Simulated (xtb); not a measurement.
**C2H7B− (SMILES [BH2-]CC): GFN0-xTB**

What is the vertical doublet–quartet gap of C2H7B− at GFN0-xTB? 

The results are computed with xtb 6.7.1.

5 further runs of the same task are left out: 5 set aside as unsound or not needed.

### 1 The structure to begin with

C2H7B− has 10 atoms, charge -1, and is taken as a doublet. SMILES: `[BH2-]CC`. The coordinates come from a GFN2-xTB relaxation.

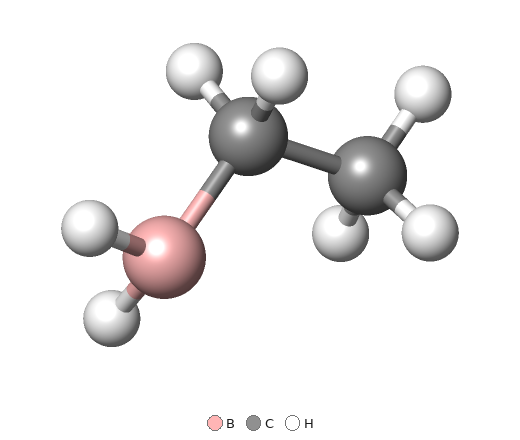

Viewed from a chosen angle; boron pink, carbon grey, hydrogen white.

### 2 Energy and gradient at GFN0-xTB

Input file struc.xyz:

```xyz
10
start
B     -1.06302     0.93766    -0.52595
C      0.40891     0.25782    -0.26194
C      0.39482    -0.84085     0.80919
H     -1.87670     0.17078    -1.06218
H     -0.99836     2.03440    -1.10002
H      1.14052     1.01991     0.05613
H      0.85546    -0.20574    -1.17219
H      1.38249    -1.30242     0.97270
H      0.05297    -0.43835     1.76535
H     -0.29709    -1.63320     0.51891
```

On the command line:

```console
xtb struc.xyz --grad --gfn0 -c -1 --uhf 1 | tee out.txt
```

Standard output:

```text
* xtb version 6.7.1
[...]
[WARNING] Please study the warnings concerning your input carefully
-1- prog_main_parseArguments: The use of '--gfn0' is discouraged, please use '--gfn 0' next time
########################################################################
[...]
          :  # basis functions                  26          :
[...]
          :  # electrons                        19          :
[...]
 Zeroth order Hamiltonian       ...        0 min,  0.000 sec ( 15.232%)
[...]
         ::                     SUMMARY                     ::
         :::::::::::::::::::::::::::::::::::::::::::::::::::::
         :: total energy             -10.781385015693 Eh    ::
         :: gradient norm              0.029068724455 Eh/a0 ::
         :: HOMO-LUMO gap              3.233877065722 eV    ::
         ::.................................................::
         :: H0 energy                 -9.794663780094 Eh    ::
         :: repulsion energy           0.126025169429 Eh    ::
         :: electrostat energy        -1.097886896626 Eh    ::
         :: -> Gsolv                   0.000000000000 Eh    ::
         ::    -> Gsasa                0.000000000000 Eh    ::
         ::    -> Gshift               0.000000000000 Eh    ::
         :: dispersion energy         -0.002202779119 Eh    ::
         :: short-range corr.         -0.012656729282 Eh    ::
         :: add. restraining           0.000000000000 Eh    ::
         :: total charge              -1.000000000000 e     ::
         :::::::::::::::::::::::::::::::::::::::::::::::::::::
[...]
        10        1.0000           -0.2738105              -7.4508 (HOMO)
        11                         -0.1549677              -4.2169 (LUMO)
[...]
     #   Z          covCN         q      C6AA      α(0)
     1   5 B        2.689    -0.168    42.192    10.623
     2   6 C        3.705    -0.112    25.483     7.300
     3   6 C        3.746    -0.312    30.241     7.938
     4   1 H        0.900    -0.095     5.415     3.641
     5   1 H        0.901    -0.113     6.050     3.848
     6   1 H        0.923    -0.056     4.230     3.216
     7   1 H        0.921    -0.055     4.217     3.212
     8   1 H        0.923    -0.046     3.990     3.124
     9   1 H        0.924    -0.025     3.528     2.937
    10   1 H        0.924    -0.019     3.402     2.884
[...]
     #   Z sym  total        # sym  WBO       # sym  WBO       # sym  WBO
 ---------------------------------------------------------------------------
     1   5 B    2.734 --     2 C    0.914     5 H    0.882     4 H    0.882
     2   6 C    3.874 --     3 C    1.022     6 H    0.981     7 H    0.971
                             1 B    0.914
     3   6 C    3.980 --     2 C    1.022     8 H    0.983    10 H    0.982
                             9 H    0.982
     4   1 H    0.880 --     1 B    0.882
     5   1 H    0.881 --     1 B    0.882
     6   1 H    0.993 --     2 C    0.981
     7   1 H    1.000 --     2 C    0.971
     8   1 H    0.983 --     3 C    0.983
     9   1 H    0.990 --     3 C    0.982
    10   1 H    0.985 --     3 C    0.982
 ---------------------------------------------------------------------------
[...]
          | TOTAL ENERGY              -10.781385015693 Eh   |
          | GRADIENT NORM               0.029068724455 Eh/α |
          | HOMO-LUMO GAP               3.233877065722 eV   |
           -------------------------------------------------
[...]
```

Standard error:

```text
normal termination of xtb
```

Wall time 0.025 s (1 thread of AMD EPYC 9R45 (Zen 5), shared host).

### 3 The quartet, same level

Input file mol.xyz:

```xyz
10

B     -1.063020     0.937660    -0.525950
C      0.408910     0.257820    -0.261940
C      0.394820    -0.840850     0.809190
H     -1.876700     0.170780    -1.062180
H     -0.998360     2.034400    -1.100020
H      1.140520     1.019910     0.056130
H      0.855460    -0.205740    -1.172190
H      1.382490    -1.302420     0.972700
H      0.052970    -0.438350     1.765350
H     -0.297090    -1.633200     0.518910
```

On the command line:

```console
xtb mol.xyz --chrg -1 --uhf 3 --json --grad --gfn 0 | tee out.txt
```

Standard output (excerpt; [...] marks lines left out):

```text
* xtb version 6.7.1
[...]
          :  # basis functions                  26          :
[...]
          :  # electrons                        19          :
[...]
 Zeroth order Hamiltonian       ...        0 min,  0.000 sec ( 14.620%)
[...]
         ::                     SUMMARY                     ::
         :::::::::::::::::::::::::::::::::::::::::::::::::::::
         :: total energy             -10.489087907569 Eh    ::
         :: gradient norm              0.081336113467 Eh/a0 ::
         :: HOMO-LUMO gap              0.616088880030 eV    ::
         ::.................................................::
         :: H0 energy                 -9.502366671970 Eh    ::
         :: repulsion energy           0.126025169429 Eh    ::
         :: electrostat energy        -1.097886896626 Eh    ::
         :: -> Gsolv                   0.000000000000 Eh    ::
         ::    -> Gsasa                0.000000000000 Eh    ::
         ::    -> Gshift               0.000000000000 Eh    ::
         :: dispersion energy         -0.002202779119 Eh    ::
         :: short-range corr.         -0.012656729282 Eh    ::
         :: add. restraining           0.000000000000 Eh    ::
         :: total charge              -1.000000000000 e     ::
         :::::::::::::::::::::::::::::::::::::::::::::::::::::
[...]
        11        1.0000           -0.1549677              -4.2169 (HOMO)
        12        0.0000           -0.1323269              -3.6008 (LUMO)
[...]
          | TOTAL ENERGY              -10.489087907569 Eh   |
          | GRADIENT NORM               0.081336113467 Eh/α |
          | HOMO-LUMO GAP               0.616088880030 eV   |
           -------------------------------------------------
[...]
```

Standard error:

```text
normal termination of xtb
```

Wall time 0.021 s (1 thread of AMD EPYC 9R45 (Zen 5), shared host).

### 4 Outcome

Level: GFN0-xTB.

| quantity | value |
| --- | --- |
| doublet: total energy | -10.78139 Eh |
| doublet: HOMO energy (partly filled) | -7.45 eV |
| doublet: LUMO energy | -4.22 eV |
| doublet: dispersion energy | -5.78 kJ/mol |
| doublet: largest force on an atom | 0.827 eV/Å |
| doublet: mean polarisability (D4 model) | 48.7 bohr³ |
| quartet: total energy | -10.48909 Eh |
| quartet: HOMO energy (partly filled) | -4.22 eV |
| quartet: LUMO energy | -3.60 eV |
| quartet: dispersion energy | -5.78 kJ/mol |
| quartet: largest force on an atom | 3.072 eV/Å |
| quartet: mean polarisability (D4 model) | 48.7 bohr³ |
| vertical energy of the quartet above the doublet | 7.954 eV |

**Reading.** The method runs without spin polarisation, so open shells lack the exchange term that lowers high spin: such gaps come out too high and can have the wrong sign. The largest force (doublet) is 0.83 eV/Å: the shape isn't a stationary point for this species at this level. At this shape the quartet lies 7.95 eV (767 kJ/mol) above the doublet. For an anion a state so high probably lies above electron detachment.
